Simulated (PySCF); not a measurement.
# Frequency calculation of CH₆Al (charge −1) (part 1 of 4)

The run: frequency calculation of CH₆Al, charge −1, SMILES [H][Al-]([H])([H])[CH3]. Method and program: HF/pob-TZVP, RHF, dispersion D3(0) (PySCF 2.14.0).

The geometry comes from this level: GFN2-xTB symmetrised. Figures and captions count atoms from 1; the log counts them from 0 in places.

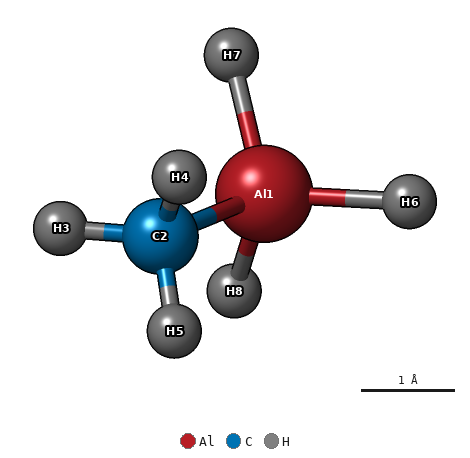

**Figure 1.** The structure as given in the input (ball-and-stick view, seen at a tilt; atoms are numbered from 1 in the order of the input). Sticks mark near contacts. Bond lengths as drawn: Al–C 2.05 Å, Al–H 1.62 Å and C–H 1.10 Å.

Input file (run.py):
```python
from pyscf import gto, symm
from pyscf.hessian import thermo

mol = gto.Mole()
mol.atom = '''
Al    -0.001385     0.002439    -0.677237
C      0.002805    -0.004941     1.371993
H     -1.002745     0.058901     1.814467
H      0.563599     0.832368     1.814050
H      0.450262    -0.910848     1.808004
H      1.529384    -0.016479    -1.221996
H     -0.750348     1.341461    -1.212444
H     -0.786512    -1.311815    -1.221926
'''
mol.spin = 0
mol.max_memory = 1860
mol.charge = -1
mol.basis = 'pob-tzvp'
mol.verbose = 4
mol.build()

mf = mol.RHF()
mf = mf.density_fit(auxbasis='aug-cc-pvtz-jkfit')
mf.level_shift = 0.5
mf.disp = 'd3zero'
mf.kernel()

energy = mf.e_tot
print('Final energy', energy)
hess = mf.Hessian().kernel()
modes = thermo.harmonic_analysis(mol, hess)
thermo.dump_normal_mode(mol, modes)
symm.geom.TOLERANCE = 1e-3  # for the symmetry number
th = thermo.thermo(mf, modes['freq_au'], 298.15, 101325)
thermo.dump_thermo(mol, th)
```

Launch command:
```bash
OMP_NUM_THREADS=1 python run.py
```

What the program printed:
```
PySCF version 2.14.0

[INPUT] num. atoms = 8
[INPUT] num. electrons = 26
[INPUT] charge = -1
[INPUT] spin (= nelec alpha-beta = 2S) = 0
[INPUT] symmetry False subgroup None
[INPUT] Mole.unit = angstrom
[INPUT] Symbol           X                Y                Z      unit          X                Y                Z       unit  Magmom
[INPUT]  1 Al    -0.001385000000   0.002439000000  -0.677237000000 AA   -0.002617270683   0.004609042018  -1.279792451422 Bohr   0.0
[INPUT]  2 C      0.002805000000  -0.004941000000   1.371993000000 AA    0.005300681779  -0.009337136781   2.592691014820 Bohr   0.0
[INPUT]  3 H     -1.002745000000   0.058901000000   1.814467000000 AA   -1.894913422777   0.111306758463   3.428845692061 Bohr   0.0
[INPUT]  4 H      0.563599000000   0.832368000000   1.814050000000 AA    1.065047754079   1.572947554852   3.428057676267 Bohr   0.0
[INPUT]  5 H      0.450262000000  -0.910848000000   1.808004000000 AA    0.850871864299  -1.721253261108   3.416632392118 Bohr   0.0
[INPUT]  6 H      1.529384000000  -0.016479000000  -1.221996000000 AA    2.890116899292  -0.031140796807  -2.309237765314 Bohr   0.0
[INPUT]  7 H     -0.750348000000   1.341461000000  -1.212444000000 AA   -1.417952218115   2.534993896785  -2.291187101372 Bohr   0.0
[INPUT]  8 H     -0.786512000000  -1.311815000000  -1.221926000000 AA   -1.486292273684  -2.478971076096  -2.309105484485 Bohr   0.0

nuclear repulsion = 55.2122433947247
number of shells = 42
number of NR pGTOs = 124
number of NR cGTOs = 76
basis = pob-tzvp
ecp = {}

******** <class 'pyscf.df.df_jk.DFRHF'> ********
method = DFRHF
initial guess = minao
damping factor = 0
level_shift factor = 0.5
DIIS = <class 'pyscf.scf.diis.CDIIS'>
diis_start_cycle = 1
diis_space = 8
diis_damp = 0
SCF conv_tol = 1e-09
SCF conv_tol_grad = None
SCF max_cycles = 50
direct_scf = False
Set gradient conv threshold to 3.16228e-05
Initial guess from minao.
******** <class 'pyscf.df.df.DF'> ********
auxbasis = aug-cc-pvtz-jkfit
Calc dispersion correction with DFTD3.
Parameters: xc=hf, version=d3zero, atm=False
init E= -282.64268278033
  HOMO = -0.00779527487117448  LUMO = 0.611075220146319  gap/eV = 16.84032
cycle= 1 E= -283.207353738255  delta_E= -0.565  |g|= 0.333  |ddm|= 6.19
  HOMO = -0.157816685466817  LUMO = 0.949118100947331  gap/eV = 30.12123
cycle= 2 E= -283.242825323326  delta_E= -0.0355  |g|= 0.125  |ddm|= 0.727
  HOMO = -0.17784643993228  LUMO = 0.952194382327555  gap/eV = 30.74998
cycle= 3 E= -283.249513149461  delta_E= -0.00669  |g|= 0.0446  |ddm|= 0.29
  HOMO = -0.176013240256274  LUMO = 0.952984474239528  gap/eV = 30.72159
cycle= 4 E= -283.250506580206  delta_E= -0.000993  |g|= 0.0158  |ddm|= 0.109
  HOMO = -0.178287829916077  LUMO = 0.952433874002917  gap/eV = 30.76850
cycle= 5 E= -283.250643602346  delta_E= -0.000137  |g|= 0.00571  |ddm|= 0.0408
  HOMO = -0.178265351582427  LUMO = 0.952617492337819  gap/eV = 30.77289
cycle= 6 E= -283.250663004172  delta_E= -1.94e-05  |g|= 0.00218  |ddm|= 0.016
  HOMO = -0.178317699440909  LUMO = 0.952587419397251  gap/eV = 30.77350
cycle= 7 E= -283.250666111696  delta_E= -3.11e-06  |g|= 0.000852  |ddm|= 0.00697
  HOMO = -0.178358870421167  LUMO = 0.952579492262696  gap/eV = 30.77440
cycle= 8 E= -283.250666631084  delta_E= -5.19e-07  |g|= 0.000357  |ddm|= 0.00309
  HOMO = -0.178340903343545  LUMO = 0.952589326530372  gap/eV = 30.77418
cycle= 9 E= -283.250666728331  delta_E= -9.72e-08  |g|= 0.000154  |ddm|= 0.00142
  HOMO = -0.178337531240591  LUMO = 0.95259029375072  gap/eV = 30.77411
cycle= 10 E= -283.250666748578  delta_E= -2.02e-08  |g|= 6.73e-05  |ddm|= 0.00072
  HOMO = -0.178338085895774  LUMO = 0.9525898843481  gap/eV = 30.77412
cycle= 11 E= -283.25066675266  delta_E= -4.08e-09  |g|= 3.01e-05  |ddm|= 0.000351
  HOMO = -0.17833695114075  LUMO = 0.952589608454574  gap/eV = 30.77408
cycle= 12 E= -283.250666753485  delta_E= -8.25e-10  |g|= 1.32e-05  |ddm|= 0.00017
  HOMO = -0.178337026409401  LUMO = 0.452589541668484  gap/eV = 17.16839
```

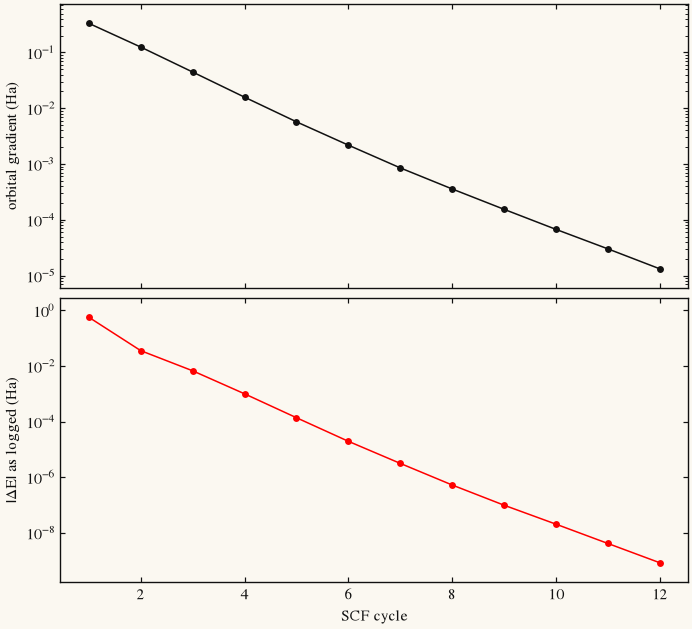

**Figure 2.** Convergence of the self-consistent field: orbital gradient and size of the energy change against the SCF cycle. The residual falls at every step.

```
Extra cycle  E= -283.250666753655  delta_E= -1.7e-10  |g|= 4.64e-06  |ddm|= 9.65e-05
converged SCF energy = -283.250666753655
Final energy -283.2506667536547
Calc dispersion correction with DFTD3.
Parameters: xc=hf, version=d3zero, atm=False

WARN: DFTD3 does not support analytical Hessian, using finite difference

WARN: Mole.unit (angstrom) is changed to Bohr

New geometry
   1 Al    -0.001379708228   0.002439000000  -0.677237000000 AA   -0.002607270683   0.004609042018  -1.279792451422 Bohr
   2 C      0.002805000000  -0.004941000000   1.371993000000 AA    0.005300681779  -0.009337136781   2.592691014820 Bohr
   3 H     -1.002745000000   0.058901000000   1.814467000000 AA   -1.894913422777   0.111306758463   3.428845692061 Bohr
   4 H      0.563599000000   0.832368000000   1.814050000000 AA    1.065047754079   1.572947554852   3.428057676267 Bohr
   5 H      0.450262000000  -0.910848000000   1.808004000000 AA    0.850871864299  -1.721253261108   3.416632392118 Bohr
   6 H      1.529384000000  -0.016479000000  -1.221996000000 AA    2.890116899292  -0.031140796807  -2.309237765314 Bohr
   7 H     -0.750348000000   1.341461000000  -1.212444000000 AA   -1.417952218115   2.534993896785  -2.291187101372 Bohr
   8 H     -0.786512000000  -1.311815000000  -1.221926000000 AA   -1.486292273684  -2.478971076096  -2.309105484485 Bohr
New geometry
   1 Al    -0.001390291772   0.002439000000  -0.677237000000 AA   -0.002627270683   0.004609042018  -1.279792451422 Bohr
   2 C      0.002805000000  -0.004941000000   1.371993000000 AA    0.005300681779  -0.009337136781   2.592691014820 Bohr
   3 H     -1.002745000000   0.058901000000   1.814467000000 AA   -1.894913422777   0.111306758463   3.428845692061 Bohr
   4 H      0.563599000000   0.832368000000   1.814050000000 AA    1.065047754079   1.572947554852   3.428057676267 Bohr
   5 H      0.450262000000  -0.910848000000   1.808004000000 AA    0.850871864299  -1.721253261108   3.416632392118 Bohr
   6 H      1.529384000000  -0.016479000000  -1.221996000000 AA    2.890116899292  -0.031140796807  -2.309237765314 Bohr
   7 H     -0.750348000000   1.341461000000  -1.212444000000 AA   -1.417952218115   2.534993896785  -2.291187101372 Bohr
   8 H     -0.786512000000  -1.311815000000  -1.221926000000 AA   -1.486292273684  -2.478971076096  -2.309105484485 Bohr
New geometry
   1 Al    -0.001385000000   0.002444291772  -0.677237000000 AA   -0.002617270683   0.004619042018  -1.279792451422 Bohr
   2 C      0.002805000000  -0.004941000000   1.371993000000 AA    0.005300681779  -0.009337136781   2.592691014820 Bohr
   3 H     -1.002745000000   0.058901000000   1.814467000000 AA   -1.894913422777   0.111306758463   3.428845692061 Bohr
   4 H      0.563599000000   0.832368000000   1.814050000000 AA    1.065047754079   1.572947554852   3.428057676267 Bohr
   5 H      0.450262000000  -0.910848000000   1.808004000000 AA    0.850871864299  -1.721253261108   3.416632392118 Bohr
   6 H      1.529384000000  -0.016479000000  -1.221996000000 AA    2.890116899292  -0.031140796807  -2.309237765314 Bohr
   7 H     -0.750348000000   1.341461000000  -1.212444000000 AA   -1.417952218115   2.534993896785  -2.291187101372 Bohr
   8 H     -0.786512000000  -1.311815000000  -1.221926000000 AA   -1.486292273684  -2.478971076096  -2.309105484485 Bohr
New geometry
   1 Al    -0.001385000000   0.002433708228  -0.677237000000 AA   -0.002617270683   0.004599042018  -1.279792451422 Bohr
   2 C      0.002805000000  -0.004941000000   1.371993000000 AA    0.005300681779  -0.009337136781   2.592691014820 Bohr
   3 H     -1.002745000000   0.058901000000   1.814467000000 AA   -1.894913422777   0.111306758463   3.428845692061 Bohr
   4 H      0.563599000000   0.832368000000   1.814050000000 AA    1.065047754079   1.572947554852   3.428057676267 Bohr
   5 H      0.450262000000  -0.910848000000   1.808004000000 AA    0.850871864299  -1.721253261108   3.416632392118 Bohr
   6 H      1.529384000000  -0.016479000000  -1.221996000000 AA    2.890116899292  -0.031140796807  -2.309237765314 Bohr
   7 H     -0.750348000000   1.341461000000  -1.212444000000 AA   -1.417952218115   2.534993896785  -2.291187101372 Bohr
   8 H     -0.786512000000  -1.311815000000  -1.221926000000 AA   -1.486292273684  -2.478971076096  -2.309105484485 Bohr
New geometry
   1 Al    -0.001385000000   0.002439000000  -0.677231708228 AA   -0.002617270683   0.004609042018  -1.279782451422 Bohr
   2 C      0.002805000000  -0.004941000000   1.371993000000 AA    0.005300681779  -0.009337136781   2.592691014820 Bohr
   3 H     -1.002745000000   0.058901000000   1.814467000000 AA   -1.894913422777   0.111306758463   3.428845692061 Bohr
   4 H      0.563599000000   0.832368000000   1.814050000000 AA    1.065047754079   1.572947554852   3.428057676267 Bohr
   5 H      0.450262000000  -0.910848000000   1.808004000000 AA    0.850871864299  -1.721253261108   3.416632392118 Bohr
   6 H      1.529384000000  -0.016479000000  -1.221996000000 AA    2.890116899292  -0.031140796807  -2.309237765314 Bohr
   7 H     -0.750348000000   1.341461000000  -1.212444000000 AA   -1.417952218115   2.534993896785  -2.291187101372 Bohr
   8 H     -0.786512000000  -1.311815000000  -1.221926000000 AA   -1.486292273684  -2.478971076096  -2.309105484485 Bohr
New geometry
   1 Al    -0.001385000000   0.002439000000  -0.677242291772 AA   -0.002617270683   0.004609042018  -1.279802451422 Bohr
   2 C      0.002805000000  -0.004941000000   1.371993000000 AA    0.005300681779  -0.009337136781   2.592691014820 Bohr
   3 H     -1.002745000000   0.058901000000   1.814467000000 AA   -1.894913422777   0.111306758463   3.428845692061 Bohr
   4 H      0.563599000000   0.832368000000   1.814050000000 AA    1.065047754079   1.572947554852   3.428057676267 Bohr
   5 H      0.450262000000  -0.910848000000   1.808004000000 AA    0.850871864299  -1.721253261108   3.416632392118 Bohr
   6 H      1.529384000000  -0.016479000000  -1.221996000000 AA    2.890116899292  -0.031140796807  -2.309237765314 Bohr
   7 H     -0.750348000000   1.341461000000  -1.212444000000 AA   -1.417952218115   2.534993896785  -2.291187101372 Bohr
   8 H     -0.786512000000  -1.311815000000  -1.221926000000 AA   -1.486292273684  -2.478971076096  -2.309105484485 Bohr
New geometry
   1 Al    -0.001385000000   0.002439000000  -0.677237000000 AA   -0.002617270683   0.004609042018  -1.279792451422 Bohr
   2 C      0.002810291772  -0.004941000000   1.371993000000 AA    0.005310681779  -0.009337136781   2.592691014820 Bohr
   3 H     -1.002745000000   0.058901000000   1.814467000000 AA   -1.894913422777   0.111306758463   3.428845692061 Bohr
   4 H      0.563599000000   0.832368000000   1.814050000000 AA    1.065047754079   1.572947554852   3.428057676267 Bohr
   5 H      0.450262000000  -0.910848000000   1.808004000000 AA    0.850871864299  -1.721253261108   3.416632392118 Bohr
   6 H      1.529384000000  -0.016479000000  -1.221996000000 AA    2.890116899292  -0.031140796807  -2.309237765314 Bohr
   7 H     -0.750348000000   1.341461000000  -1.212444000000 AA   -1.417952218115   2.534993896785  -2.291187101372 Bohr
   8 H     -0.786512000000  -1.311815000000  -1.221926000000 AA   -1.486292273684  -2.478971076096  -2.309105484485 Bohr
New geometry
   1 Al    -0.001385000000   0.002439000000  -0.677237000000 AA   -0.002617270683   0.004609042018  -1.279792451422 Bohr
   2 C      0.002799708228  -0.004941000000   1.371993000000 AA    0.005290681779  -0.009337136781   2.592691014820 Bohr
   3 H     -1.002745000000   0.058901000000   1.814467000000 AA   -1.894913422777   0.111306758463   3.428845692061 Bohr
   4 H      0.563599000000   0.832368000000   1.814050000000 AA    1.065047754079   1.572947554852   3.428057676267 Bohr
   5 H      0.450262000000  -0.910848000000   1.808004000000 AA    0.850871864299  -1.721253261108   3.416632392118 Bohr
   6 H      1.529384000000  -0.016479000000  -1.221996000000 AA    2.890116899292  -0.031140796807  -2.309237765314 Bohr
   7 H     -0.750348000000   1.341461000000  -1.212444000000 AA   -1.417952218115   2.534993896785  -2.291187101372 Bohr
   8 H     -0.786512000000  -1.311815000000  -1.221926000000 AA   -1.486292273684  -2.478971076096  -2.309105484485 Bohr
New geometry
   1 Al    -0.001385000000   0.002439000000  -0.677237000000 AA   -0.002617270683   0.004609042018  -1.279792451422 Bohr
   2 C      0.002805000000  -0.004935708228   1.371993000000 AA    0.005300681779  -0.009327136781   2.592691014820 Bohr
   3 H     -1.002745000000   0.058901000000   1.814467000000 AA   -1.894913422777   0.111306758463   3.428845692061 Bohr
   4 H      0.563599000000   0.832368000000   1.814050000000 AA    1.065047754079   1.572947554852   3.428057676267 Bohr
   5 H      0.450262000000  -0.910848000000   1.808004000000 AA    0.850871864299  -1.721253261108   3.416632392118 Bohr
   6 H      1.529384000000  -0.016479000000  -1.221996000000 AA    2.890116899292  -0.031140796807  -2.309237765314 Bohr
   7 H     -0.750348000000   1.341461000000  -1.212444000000 AA   -1.417952218115   2.534993896785  -2.291187101372 Bohr
   8 H     -0.786512000000  -1.311815000000  -1.221926000000 AA   -1.486292273684  -2.478971076096  -2.309105484485 Bohr
New geometry
   1 Al    -0.001385000000   0.002439000000  -0.677237000000 AA   -0.002617270683   0.004609042018  -1.279792451422 Bohr
   2 C      0.002805000000  -0.004946291772   1.371993000000 AA    0.005300681779  -0.009347136781   2.592691014820 Bohr
   3 H     -1.002745000000   0.058901000000   1.814467000000 AA   -1.894913422777   0.111306758463   3.428845692061 Bohr
   4 H      0.563599000000   0.832368000000   1.814050000000 AA    1.065047754079   1.572947554852   3.428057676267 Bohr
   5 H      0.450262000000  -0.910848000000   1.808004000000 AA    0.850871864299  -1.721253261108   3.416632392118 Bohr
   6 H      1.529384000000  -0.016479000000  -1.221996000000 AA    2.890116899292  -0.031140796807  -2.309237765314 Bohr
   7 H     -0.750348000000   1.341461000000  -1.212444000000 AA   -1.417952218115   2.534993896785  -2.291187101372 Bohr
   8 H     -0.786512000000  -1.311815000000  -1.221926000000 AA   -1.486292273684  -2.478971076096  -2.309105484485 Bohr
New geometry
   1 Al    -0.001385000000   0.002439000000  -0.677237000000 AA   -0.002617270683   0.004609042018  -1.279792451422 Bohr
   2 C      0.002805000000  -0.004941000000   1.371998291772 AA    0.005300681779  -0.009337136781   2.592701014820 Bohr
   3 H     -1.002745000000   0.058901000000   1.814467000000 AA   -1.894913422777   0.111306758463   3.428845692061 Bohr
   4 H      0.563599000000   0.832368000000   1.814050000000 AA    1.065047754079   1.572947554852   3.428057676267 Bohr
   5 H      0.450262000000  -0.910848000000   1.808004000000 AA    0.850871864299  -1.721253261108   3.416632392118 Bohr
   6 H      1.529384000000  -0.016479000000  -1.221996000000 AA    2.890116899292  -0.031140796807  -2.309237765314 Bohr
   7 H     -0.750348000000   1.341461000000  -1.212444000000 AA   -1.417952218115   2.534993896785  -2.291187101372 Bohr
   8 H     -0.786512000000  -1.311815000000  -1.221926000000 AA   -1.486292273684  -2.478971076096  -2.309105484485 Bohr
New geometry
   1 Al    -0.001385000000   0.002439000000  -0.677237000000 AA   -0.002617270683   0.004609042018  -1.279792451422 Bohr
   2 C      0.002805000000  -0.004941000000   1.371987708228 AA    0.005300681779  -0.009337136781   2.592681014820 Bohr
   3 H     -1.002745000000   0.058901000000   1.814467000000 AA   -1.894913422777   0.111306758463   3.428845692061 Bohr
   4 H      0.563599000000   0.832368000000   1.814050000000 AA    1.065047754079   1.572947554852   3.428057676267 Bohr
   5 H      0.450262000000  -0.910848000000   1.808004000000 AA    0.850871864299  -1.721253261108   3.416632392118 Bohr
   6 H      1.529384000000  -0.016479000000  -1.221996000000 AA    2.890116899292  -0.031140796807  -2.309237765314 Bohr
   7 H     -0.750348000000   1.341461000000  -1.212444000000 AA   -1.417952218115   2.534993896785  -2.291187101372 Bohr
   8 H     -0.786512000000  -1.311815000000  -1.221926000000 AA   -1.486292273684  -2.478971076096  -2.309105484485 Bohr
New geometry
   1 Al    -0.001385000000   0.002439000000  -0.677237000000 AA   -0.002617270683   0.004609042018  -1.279792451422 Bohr
   2 C      0.002805000000  -0.004941000000   1.371993000000 AA    0.005300681779  -0.009337136781   2.592691014820 Bohr
   3 H     -1.002739708228   0.058901000000   1.814467000000 AA   -1.894903422777   0.111306758463   3.428845692061 Bohr
   4 H      0.563599000000   0.832368000000   1.814050000000 AA    1.065047754079   1.572947554852   3.428057676267 Bohr
   5 H      0.450262000000  -0.910848000000   1.808004000000 AA    0.850871864299  -1.721253261108   3.416632392118 Bohr
   6 H      1.529384000000  -0.016479000000  -1.221996000000 AA    2.890116899292  -0.031140796807  -2.309237765314 Bohr
   7 H     -0.750348000000   1.341461000000  -1.212444000000 AA   -1.417952218115   2.534993896785  -2.291187101372 Bohr
   8 H     -0.786512000000  -1.311815000000  -1.221926000000 AA   -1.486292273684  -2.478971076096  -2.309105484485 Bohr
New geometry
   1 Al    -0.001385000000   0.002439000000  -0.677237000000 AA   -0.002617270683   0.004609042018  -1.279792451422 Bohr
   2 C      0.002805000000  -0.004941000000   1.371993000000 AA    0.005300681779  -0.009337136781   2.592691014820 Bohr
   3 H     -1.002750291772   0.058901000000   1.814467000000 AA   -1.894923422777   0.111306758463   3.428845692061 Bohr
   4 H      0.563599000000   0.832368000000   1.814050000000 AA    1.065047754079   1.572947554852   3.428057676267 Bohr
   5 H      0.450262000000  -0.910848000000   1.808004000000 AA    0.850871864299  -1.721253261108   3.416632392118 Bohr
   6 H      1.529384000000  -0.016479000000  -1.221996000000 AA    2.890116899292  -0.031140796807  -2.309237765314 Bohr
   7 H     -0.750348000000   1.341461000000  -1.212444000000 AA   -1.417952218115   2.534993896785  -2.291187101372 Bohr
   8 H     -0.786512000000  -1.311815000000  -1.221926000000 AA   -1.486292273684  -2.478971076096  -2.309105484485 Bohr
New geometry
   1 Al    -0.001385000000   0.002439000000  -0.677237000000 AA   -0.002617270683   0.004609042018  -1.279792451422 Bohr
   2 C      0.002805000000  -0.004941000000   1.371993000000 AA    0.005300681779  -0.009337136781   2.592691014820 Bohr
   3 H     -1.002745000000   0.058906291772   1.814467000000 AA   -1.894913422777   0.111316758463   3.428845692061 Bohr
   4 H      0.563599000000   0.832368000000   1.814050000000 AA    1.065047754079   1.572947554852   3.428057676267 Bohr
   5 H      0.450262000000  -0.910848000000   1.808004000000 AA    0.850871864299  -1.721253261108   3.416632392118 Bohr
   6 H      1.529384000000  -0.016479000000  -1.221996000000 AA    2.890116899292  -0.031140796807  -2.309237765314 Bohr
   7 H     -0.750348000000   1.341461000000  -1.212444000000 AA   -1.417952218115   2.534993896785  -2.291187101372 Bohr
   8 H     -0.786512000000  -1.311815000000  -1.221926000000 AA   -1.486292273684  -2.478971076096  -2.309105484485 Bohr
New geometry
   1 Al    -0.001385000000   0.002439000000  -0.677237000000 AA   -0.002617270683   0.004609042018  -1.279792451422 Bohr
```

Cost: the PySCF run behind this (8 atoms in its input) took 29 s on one thread of Arm Neoverse V1. The host was shared with other jobs, which can slow a run.
